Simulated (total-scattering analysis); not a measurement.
# Thermal motion in hcp Zr

448 atoms of hcp Zr were heated step by step at zero pressure. The method: classical molecular dynamics, EAM Zr potential (Mendelev and Ackland, Philos. Mag. Lett. 87, 349 (2007)). On the left stands the X-ray G(r) at four temperatures, each an average over 5.2 ps, on the right the mean square displacement along one direction.

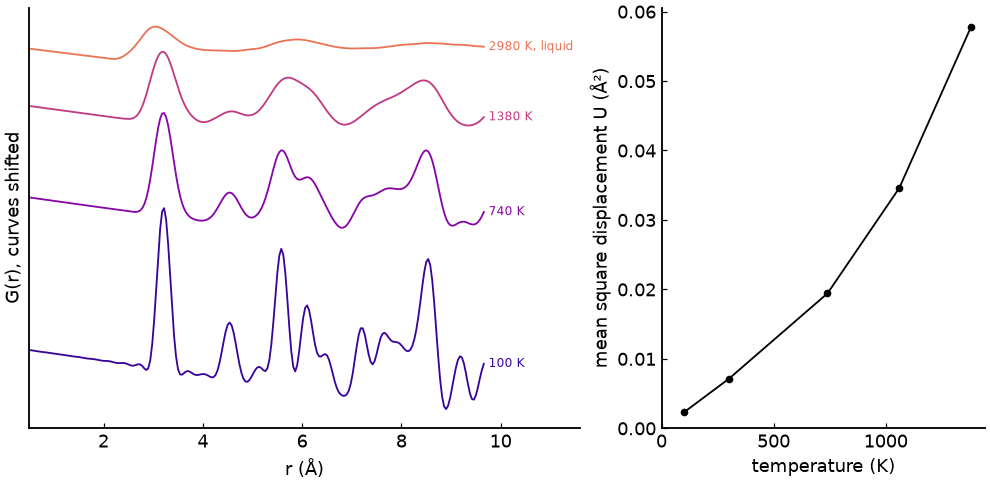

The peaks of G(r) are the distances between atoms; small ripples between them can come from the limited range of Q. Heating makes them wider and lower, since every atom swings further: U of Zr grows from 0.0071 Å² at 300 K to 0.058 Å² at 1380 K. Over that range T rises 4.6-fold and U 8.1-fold, more than in proportion, since the vibrations aren't quite harmonic. The motion is classical, so U goes to zero with the temperature; real atoms keep their zero-point motion. The crystal still holds at 1380 K, and the run at 2980 K is liquid. A periodic crystal has no surface where melting could begin and overheats, so these runs only say that the potential's melting point lies below 2980 K.

Values given without a source come from calculations.

Cost of the run (LAMMPS, dynamics of 29125 steps in all, Zr, 448 atoms): 28 s of wall time on 1 thread of Intel Xeon Platinum 8375C at 2.90GHz (Ice Lake), shared host.
